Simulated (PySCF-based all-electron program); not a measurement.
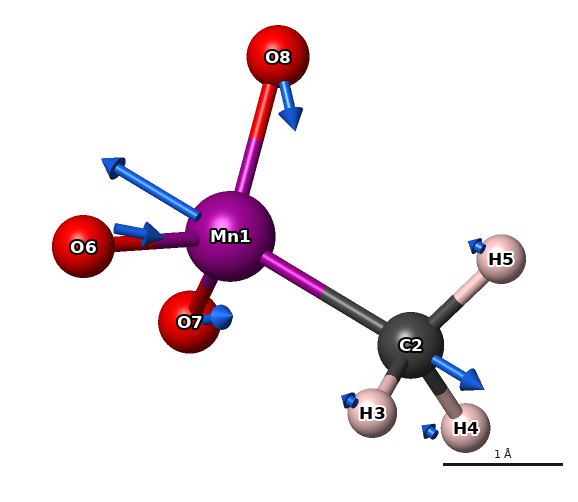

Arrows show the forces on the atoms, 0.5 Å of arrow for 1 eV/Å; forces under a tenth of the largest aren't drawn. Charge 0, singlet. Level of theory: PBE, all-electron, scalar-relativistic (Koelling-Harmon), large uncontracted Gaussian sets (PySCF-based all-electron program).

On which atom is the force largest, and how large is it?

On Mn1: 2.12 eV/Å.

Along which bond is the force strongest?

Mn1–C2, now 1.960 Å: the forces push its atoms apart, so a first step downhill lengthens it.

List the force components in the frame of the picture (x right, y up, z towards the viewer), in eV/Å.

```json
{"atom": "Mn1", "Fx": "−1.65", "Fy": "0.99", "Fz": "−0.89"}
{"atom": "C2", "Fx": "0.85", "Fy": "−0.51", "Fz": "0.46"}
{"atom": "H3", "Fx": "−0.24", "Fy": "0.13", "Fz": "−0.15"}
{"atom": "H4", "Fx": "−0.23", "Fy": "0.17", "Fz": "−0.13"}
{"atom": "H5", "Fx": "−0.25", "Fy": "0.14", "Fz": "−0.11"}
{"atom": "O6", "Fx": "0.85", "Fy": "−0.16", "Fz": "−0.21"}
{"atom": "O7", "Fx": "0.48", "Fy": "0.07", "Fz": "0.75"}
{"atom": "O8", "Fx": "0.19", "Fy": "−0.83", "Fz": "0.28"}
```
